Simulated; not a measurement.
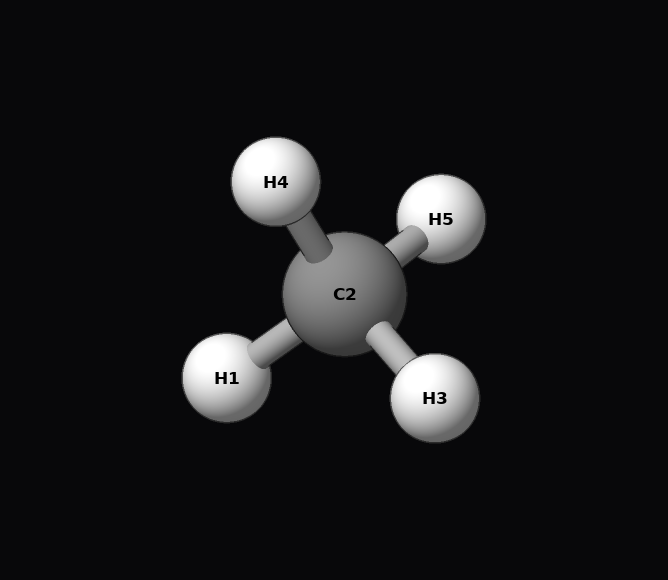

The questions are on Mulliken charges. Computed geometry: PBE0-D4/def2-TZVP optimisation. Method: RKS PBE0-D4/def2-TZVP.

Give the Mulliken charges atom by atom.

| atom | value (e) |
| --- | --- |
| H1 | 0.13 |
| C2 | −0.53 |
| H3 | 0.13 |
| H4 | 0.13 |
| H5 | 0.13 |

Mulliken values depend strongly on the basis set and can even reverse the polarity of a bond.

Cost: the PBE0-D4/def2-TZVP vibrational analysis behind this (5 atoms in its input) needed 9.5 s (wall time) on 2 threads of Arm Neoverse N1. The host was shared, so the time is rough. The program was a development build.
